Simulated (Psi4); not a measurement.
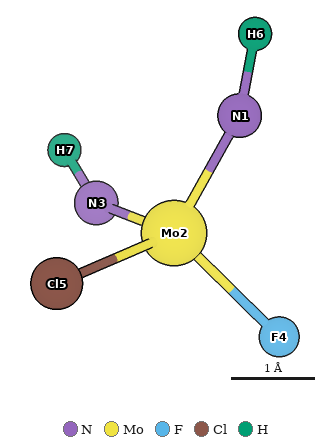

Fig. 1: The structure (ball-and-stick view, seen at a tilt; atoms are numbered from 1 in the order of the input). Sticks mark near contacts. Bond lengths as drawn: Cl–Mo 2.27 Å, F–Mo 1.86 Å, H–N 1.01 Å and Mo–N 1.71 Å.

**Single-point calculation of MoN$_{2}$H$_{2}$ClF**

The run: single-point calculation of MoN$_{2}$H$_{2}$ClF, SMILES [NH]=[Mo](=[NH])([F])[Cl]. Method and program: HF/def2-SVP, RHF, core potentials def2 (Psi4 1.11).

The geometry comes from this level: PBE0-D4/def2-TZVP.

### The input (run.py)
```python
import psi4

psi4.set_memory('1600 MB')
psi4.set_num_threads(1)
psi4.core.set_output_file('psi4.out', False)

m = psi4.geometry("""
N     -1.135500     0.439800     0.806500
Mo    -0.133800    -0.011500    -0.507300
N      1.306600    -0.698100     0.115100
F     -1.016800    -1.293100    -1.517200
Cl     0.438700     1.887600    -1.610800
H     -1.323000     0.560300     1.793600
H      1.925100    -0.953100     0.874400
symmetry c1
""")

psi4.set_options({
    'basis': 'def2-SVP',
    'scf_type': 'df',
    'orbital_optimizer_package': 'ooo',
})

e, wfn = psi4.energy('scf', molecule=m, return_wfn=True)
print('E =', round(e, 9))
for k, v in sorted(psi4.core.scalar_variables().items()):
    print(f'{k:45s} {v:18.10f}')
```

Machine: 1 thread of Intel Xeon @ 2.90GHz (Ice Lake), 16 GiB of memory available, shared host.

Run as:
```bash
python run.py
```

### Output
```
=> Loading Basis Set <=

    Name: DEF2-SVP
    Role: ORBITAL
    Keyword: BASIS

    !!!  WARNING: ECP capability is in beta. Please check occupations closely.  !!!

         ---------------------------------------------------------
                                   SCF
                              RHF Reference
                        1 Threads,   1525 MiB Core
         ---------------------------------------------------------

  ==> Geometry <==

    Molecular point group: c1
    Full point group: C1

    Geometry (in Angstrom), charge = 0, multiplicity = 1:

       Center              X                  Y                   Z               Mass
    ------------   -----------------  -----------------  -----------------  -----------------
         N           -1.058126854536     0.240224973904     1.461965304895    14.003074004430
         MO          -0.056426854536    -0.211075026096     0.148165304895    97.905404820000
         N            1.383973145464    -0.897675026096     0.770565304895    14.003074004430
         F           -0.939426854536    -1.492675026096    -0.861734695105    18.998403162730
         CL           0.516073145464     1.688024973904    -0.955334695105    34.968852682000
         H           -1.245626854536     0.360724973904     2.449065304895     1.007825032230
         H            2.002473145464    -1.152675026096     1.529865304895     1.007825032230

  Running in c1 symmetry.

  Rotational constants: A =      0.12125  B =      0.06710  C =      0.06287 [cm^-1]
  Rotational constants: A =   3635.11678  B =   2011.46358  C =   1884.71497 [MHz]
  Nuclear repulsion =  268.637774352377392

  Charge       = 0
  Multiplicity = 1
  Electrons    = 56
  Nalpha       = 28
  Nbeta        = 28

  ==> Algorithm <==

  SCF Algorithm Type is DF.
  DIIS enabled.
  MOM disabled.
  Fractional occupation disabled.
  Guess Type is SAD.
  Energy threshold   = 1.00e-06
  Density threshold  = 1.00e-06
  Integral threshold = 1.00e-12

  ==> Primary Basis <==

  Basis Set: DEF2-SVP
    Blend: DEF2-SVP
    Number of shells: 43
    Number of basis functions: 101
    Number of Cartesian functions: 110
    Spherical Harmonics?: true
    Max angular momentum: 3

  Core potential: DEF2-SVP
    Number of shells: 4
    Number of ECP primitives: 14
    Number of ECP core electrons: 28
    Max angular momentum: 3

   => Loading Basis Set <=

    Name: (DEF2-SVP AUX)
    Role: JKFIT
    Keyword: DF_BASIS_SCF

  ==> Integral Setup <==

  DFHelper Memory: AOs need 0.054 GiB; user supplied 1.118 GiB.
  SCF_SUBTYPE=INCORE selected. In-core MEM_DF algorithm will be used.
  Using in-core AOs.

  ==> MemDFJK: Density-Fitted J/K Matrices <==

    J tasked:                   Yes
    K tasked:                   Yes
    wK tasked:                   No
    Memory [MiB]:              1144
    Algorithm:                 Core
    Schwarz Cutoff:           1E-12
    Mask sparsity (%):       2.6272
    Fitting Condition:        1E-10

   => Auxiliary Basis Set <=

  Basis Set: (DEF2-SVP AUX)
    Blend: DEF2-UNIVERSAL-JKFIT
    Number of shells: 174
    Number of basis functions: 650
    Number of Cartesian functions: 858
    Spherical Harmonics?: true
    Max angular momentum: 6

  Minimum eigenvalue in the overlap matrix is 5.7759974816E-03.
  Reciprocal condition number of the overlap matrix is 1.2732458593E-03.
    Using symmetric orthogonalization.

  ==> Pre-Iterations <==

  SCF Guess: Superposition of Atomic Densities via on-the-fly atomic UHF (no occupation information).

   -------------------------
    Irrep   Nso     Nmo
   -------------------------
     A        101     101
   -------------------------
    Total     101     101
   -------------------------

  ==> Iterations <==

                           Total Energy        Delta E     RMS |[F,P]|

   @DF-RHF iter SAD:  -734.89880589476695   -7.34899e+02   0.00000e+00
   @DF-RHF iter   1:  -735.68295459822104   -7.35683e+02   1.05483e-02 ADIIS+DIIS
   @DF-RHF iter   2:  -735.68295459822104    0.00000e+00   1.85784e-02 EDIIS+DIIS
   @DF-RHF iter   3:  -736.22728280684123   -5.44328e-01   1.49455e-03 EDIIS+DIIS
   @DF-RHF iter   4:  -736.24012870020374   -1.28459e-02   5.62913e-04 ADIIS+DIIS
   @DF-RHF iter   5:  -736.24289450366757   -2.76580e-03   2.37816e-04 ADIIS+DIIS
   @DF-RHF iter   6:  -736.24390485629408   -1.01035e-03   1.35343e-04 ADIIS+DIIS
   @DF-RHF iter   7:  -736.24431722534223   -4.12369e-04   7.50639e-05 ADIIS+DIIS
   @DF-RHF iter   8:  -736.24443569463608   -1.18469e-04   4.76928e-05 DIIS
   @DF-RHF iter   9:  -736.24449094758779   -5.52530e-05   2.72595e-05 DIIS
   @DF-RHF iter  10:  -736.24452242121811   -3.14736e-05   1.72983e-05 DIIS
   @DF-RHF iter  11:  -736.24453299486277   -1.05736e-05   6.26751e-06 DIIS
   @DF-RHF iter  12:  -736.24453469241109   -1.69755e-06   2.53399e-06 DIIS
   @DF-RHF iter  13:  -736.24453484611297   -1.53702e-07   1.18016e-06 DIIS
   @DF-RHF iter  14:  -736.24453488899087   -4.28779e-08   5.87649e-07 Converged
  Energy and wave function converged.

  ==> Post-Iterations <==

    Orbital Energies [Eh]
    ---------------------

    Doubly Occupied:

       1A   -104.790154     2A    -26.272489     3A    -15.612367
       4A    -15.612338     5A    -10.554074     6A     -8.028387
       7A     -8.026151     8A     -8.025872     9A     -3.223262
      10A     -2.071466    11A     -2.064104    12A     -2.051195
      13A     -1.512123    14A     -1.088942    15A     -1.077314
      16A     -1.071827    17A     -0.694099    18A     -0.691086
      19A     -0.672359    20A     -0.647591    21A     -0.646973
      22A     -0.539790    23A     -0.522291    24A     -0.509636
      25A     -0.472612    26A     -0.459123    27A     -0.434464
      28A     -0.425466

    Virtual:

      29A      0.041018    30A      0.064965    31A      0.074541
      32A      0.082543    33A      0.096625    34A      0.127867
      35A      0.128105    36A      0.130659    37A      0.146030
      38A      0.243595    39A      0.277831    40A      0.328808
      41A      0.403175    42A      0.439505    43A      0.452382
      44A      0.477704    45A      0.499296    46A      0.550180
      47A      0.569967    48A      0.594420    49A      0.858198
      50A      0.864967    51A      0.895018    52A      0.995538
      53A      1.009986    54A      1.017140    55A      1.031954
      56A      1.039392    57A      1.065041    58A      1.077425
      59A      1.109857    60A      1.115128    61A      1.147418
      62A      1.211368    63A      1.219721    64A      1.247691
      65A      1.349947    66A      1.364831    67A      1.418174
      68A      1.476163    69A      1.487719    70A      1.534320
      71A      1.590269    72A      1.625245    73A      1.698738
      74A      1.724477    75A      1.730695    76A      1.793564
      77A      1.800246    78A      1.820528    79A      1.881861
      80A      1.924564    81A      1.953019    82A      1.960628
      83A      2.234975    84A      2.441127    85A      2.474694
      86A      2.494723    87A      2.523210    88A      2.556583
      89A      2.650554    90A      2.916514    91A      2.927479
      92A      2.993593    93A      3.015553    94A      3.475419
      95A      3.481149    96A      3.526546    97A      3.543866
      98A      3.636842    99A      3.638672   100A      3.839411
     101A     39.667167

    Final Occupation by Irrep:
              A
    DOCC [    28 ]
    NA   [    28 ]
    NB   [    28 ]

  @DF-RHF Final Energy:  -736.24453488899110

   => Energetics <=

    Nuclear Repulsion Energy =            268.6377743523773916
    One-Electron Energy =               -1574.1695086709223688
    Two-Electron Energy =                 569.2871994295538798
    Total Energy =                       -736.2445348889910974

Computation Completed

Properties will be evaluated at   0.000000,   0.000000,   0.000000 [a0]

Properties computed using the SCF density matrix

 Multipole Moments:

 ------------------------------------------------------------------------------------
     Multipole            Electronic (a.u.)      Nuclear  (a.u.)        Total (a.u.)
 ------------------------------------------------------------------------------------

 L = 1.  Multiply by 2.5417464519 to convert [e a0] to [Debye]
 Dipole X            :         -4.4853527            4.8494079            0.3640552
 Dipole Y            :        -13.1581357           13.0640519           -0.0940838
 Dipole Z            :          5.8194810           -4.3753640            1.4441169
 Magnitude           :                                                    1.4922673

 ------------------------------------------------------------------------------------

	total time  =          2 seconds =       0.03 minutes
```

### Standard output
```
E = -736.244534889
CURRENT ENERGY                                   -736.2445348890
CURRENT REFERENCE ENERGY                         -736.2445348890
HF KINETIC ENERGY                                 690.7769075529
HF POTENTIAL ENERGY                             -1427.0214424419
HF TOTAL ENERGY                                  -736.2445348890
HF VIRIAL RATIO                                     2.0658210007
NUCLEAR REPULSION ENERGY                          268.6377743524
ONE-ELECTRON ENERGY                             -1574.1695086709
SCF ITERATION ENERGY                             -736.2445348890
SCF ITERATIONS                                     14.0000000000
SCF TOTAL ENERGY                                 -736.2445348890
TWO-ELECTRON ENERGY                               569.2871994296
```

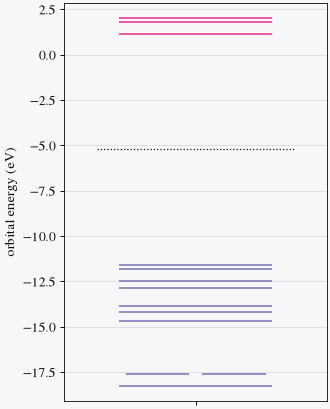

Fig. 2: Orbital energies near the frontier; the dotted line parts filled from empty levels, and levels within 0.02 eV of each other stand side by side. Highest filled −11.58 eV, lowest empty 1.12 eV, 12.70 eV apart.

### Results in brief

```csv
quantity,value
outcome,converged
total energy,−736.244535 hartree
basis functions,101
HOMO,−11.58 eV
LUMO,1.12 eV
dipole moment,3.79 D
wall time,2.8 s
peak memory,0.24 GiB
```
